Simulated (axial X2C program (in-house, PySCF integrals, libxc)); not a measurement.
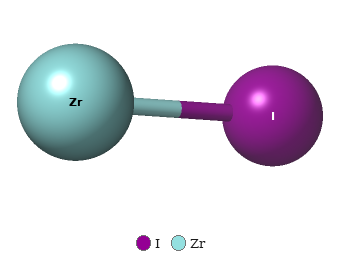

**Figure 1.** The molecule at the reference distance of 2.592 Å.

Relativistic diatomic calculation, with input and output: IZr⁺

- system: IZr⁺, single determinant with Ω = 3 (not the lowest found).
- method: PBE0, two-component X2C with atomic mean-field Coulomb and Gaunt terms, I dyall-cv3z, Zr dyall-cv3z (cores contracted) (axial X2C program (in-house, PySCF integrals, libxc))

## The input
```
{"zs": [53, 40], "q": 1, "bas": ["dyall-cv3z", "dyall-cv3z"], "levels": ["PBE0", "HF", "B3LYP"], "cc": true, "r0": 2.87, "thr": -1.0, "nmax": 90, "npts": 10, "nst": 2, "ntry": 6}
```

The line is the task of a batch: nuclear charges, charge, bases, the levels to run, a first guess of the distance and further settings. This report covers PBE0 with spin-orbit coupling. The log is that of the reference distance 2.592 Å, started from orbitals converged before.

Launched within a batch (the task file carries these settings):
```bash
python <driver script> task.json out
```

## Log
```
two-component X2C + atomic mean field  PBE0
basis functions 285  fitting functions 1364  grid points 5799
iter        total energy     max residual
   1     -10708.822534992     9.23e-06
   2     -10708.822534998     1.48e-05
   3     -10708.822535005     5.54e-06
   4     -10708.822535008     3.60e-06
   5     -10708.822535010     9.72e-07
converged
one-electron -15555.33283104  Coulomb 4717.03646769  exact exchange -73.26370814  xc functional -224.15198349  nuclear repulsion 432.81469412  atomic mean-field constant -5.92517416
```

## The points of the curve

| R (Å) | E (hartree) | dipole (D; origin at the first atom, positive when the second is positive) | highest filled (eV) | lowest empty (eV) |
| --- | --- | --- | --- | --- |
| 2.437 | −10708.815774 | 11.86 | −10.86 | −8.29 |
| 2.514 | −10708.821162 | 12.48 | −10.92 | −8.38 |
| 2.592 | −10708.822535 | 13.10 | −10.99 | −8.47 |
| 2.683 | −10708.820392 | 13.82 | −11.08 | −8.58 |
| 2.773 | −10708.815391 | 14.55 | −11.17 | −8.68 |

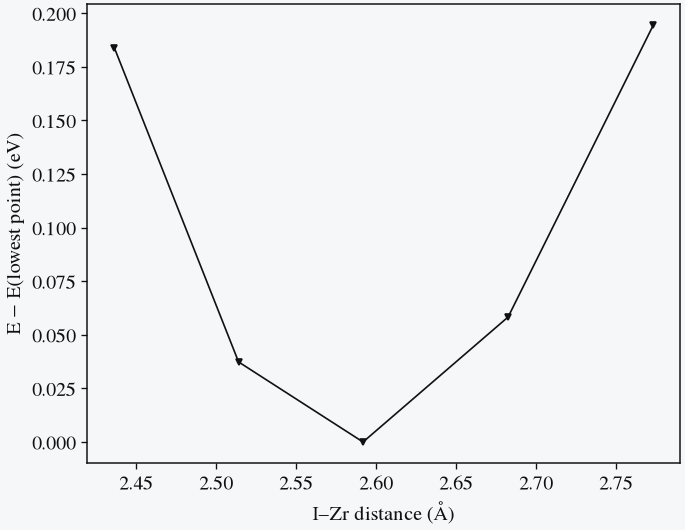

**Figure 2.** Energy at 5 bond lengths, for one set of occupations held fixed; the line joins the points. A polynomial of degree 3 through 5 points gives rₑ = 2.585 Å, ωₑ = 267.2 cm⁻¹ and Bₑ = 0.04795 cm⁻¹. The minimum lies 3.33 eV below I + Zr⁺, each computed as one determinant at the same level.

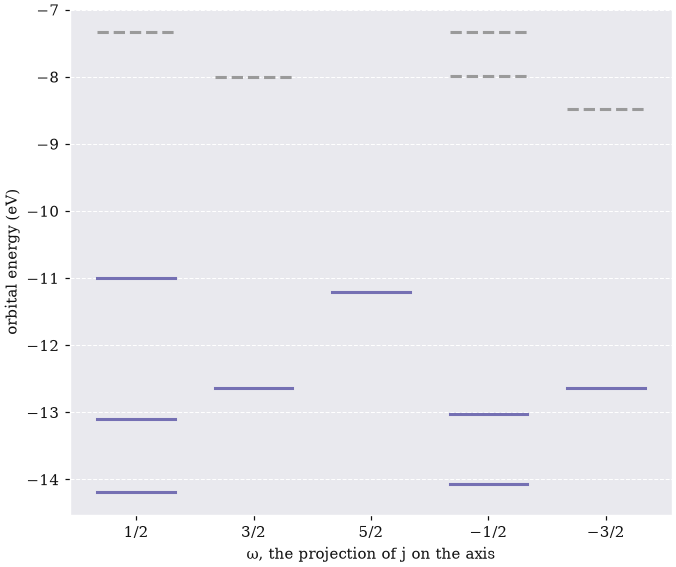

**Figure 3.** Orbital energies near the frontier at 2.59 Å, filled (solid) and empty (dashed). The highest filled spinor (1/2; 48 % Zr d, 44 % Zr s) lies at −10.99 eV, the lowest empty one (−3/2; 100 % Zr d) at −8.47 eV.

## Results in brief

```
                 quantity                                                                 value
                  outcome                                                             converged
           bond length rₑ                                                               2.585 Å
                       ωₑ                                                            267.2 cm⁻¹
    energy at the minimum                                                  −10708.82255 hartree
depth below the fragments                                                               3.33 eV
                 hardware  1 thread of Arm Neoverse V2, 24 GiB of memory available, shared host
                wall time                                                                 8.8 s
```

## Notes

Limits: 5 of the 10 points asked for were kept.
